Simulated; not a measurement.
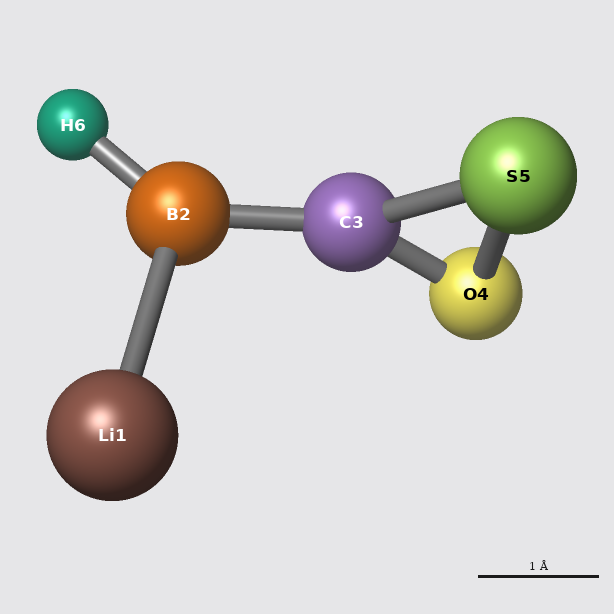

Atoms carry their numbers in the input. The species has charge +1 and is a spin singlet. The computed structure is the end point of a PBE-D4/def2-SVP optimisation. No frequency run is at hand to confirm it as a minimum.

Estimate the angles Li1–B2–C3, Li1–B2–H6, C3–B2–H6, B2–C3–O4, B2–C3–S5, O4–C3–S5, C3–O4–S5, C3–S5–O4.

```csv
angle,degrees
Li1–B2–C3,103.3
Li1–B2–H6,118.0
C3–B2–H6,138.5
B2–C3–O4,147.3
B2–C3–S5,138.5
O4–C3–S5,71.8
C3–O4–S5,65.5
C3–S5–O4,42.6
```

The run behind this (6 atoms in its input) took 15 s on 2 threads of Arm Neoverse V2. The host was shared, so the time is rough. The program was a development build.
